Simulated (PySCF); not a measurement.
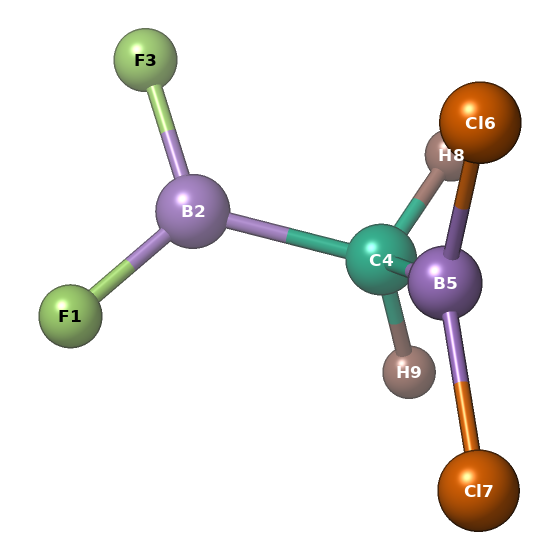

C4 lies behind B5. The molecule seen a little off the B5–C4 bond, B5 in front. Depth is shown by fading: the farther an atom, the more it takes the colour of the background. Geometry: a frame of a GFN2-xTB molecular-dynamics simulation, not a minimum.

### What is the torsion angle Cl6–B5–C4–B2? The sign is positive where the front bond must turn clockwise to cover the back bond.

−75°, synclinal (gauche).

Run time: the PBE0/pcSseg-1 NMR shielding run behind this (9 atoms in its input) took 24 s of wall time on one thread (processor not recorded).
